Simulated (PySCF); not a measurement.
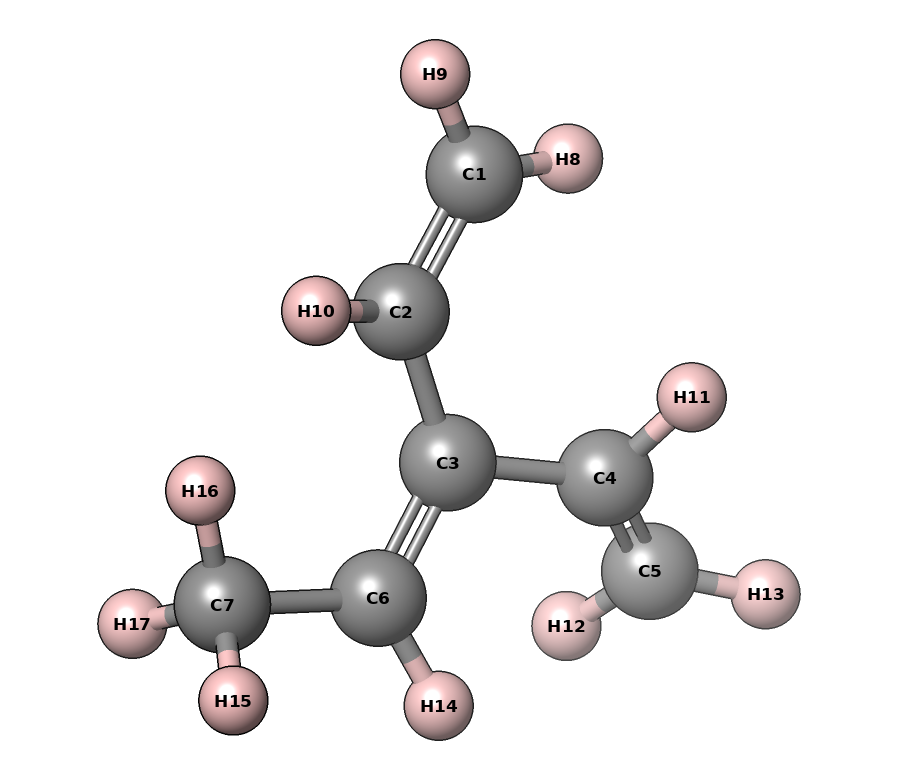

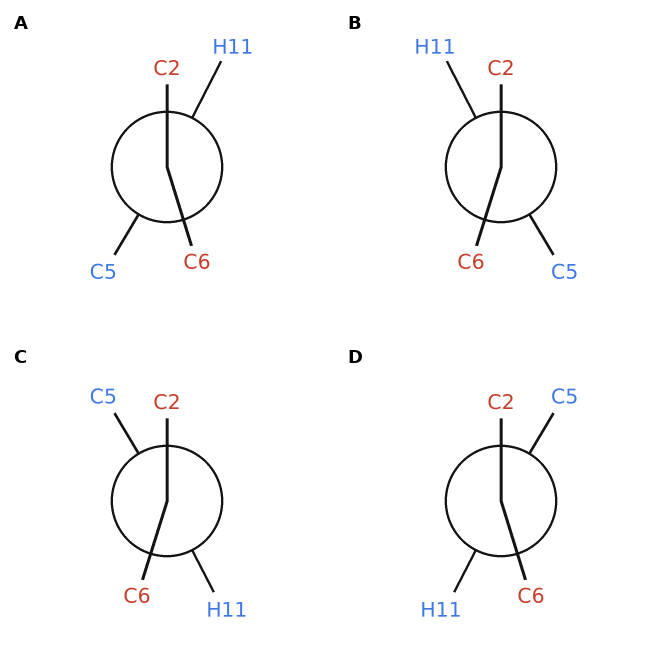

Depth is shown by fading: the farther an atom, the more it takes the colour of the background. Bonds that would overlap in a projection are set slightly apart. Geometry: a frame of a GFN2-xTB molecular-dynamics simulation, not a minimum.

Question: Which Newman projection shows the view along C3–C4, with C3 in front?

Answer: A. The torsion angle C2–C3–C4–C5 is −149°, anticlinal.

The PBE0/pcSseg-1 NMR shielding run behind this (17 atoms in its input) needed 16 s of wall time on one thread of Arm Neoverse V2, with a peak memory of 0.78 GiB. The host was shared with other jobs.
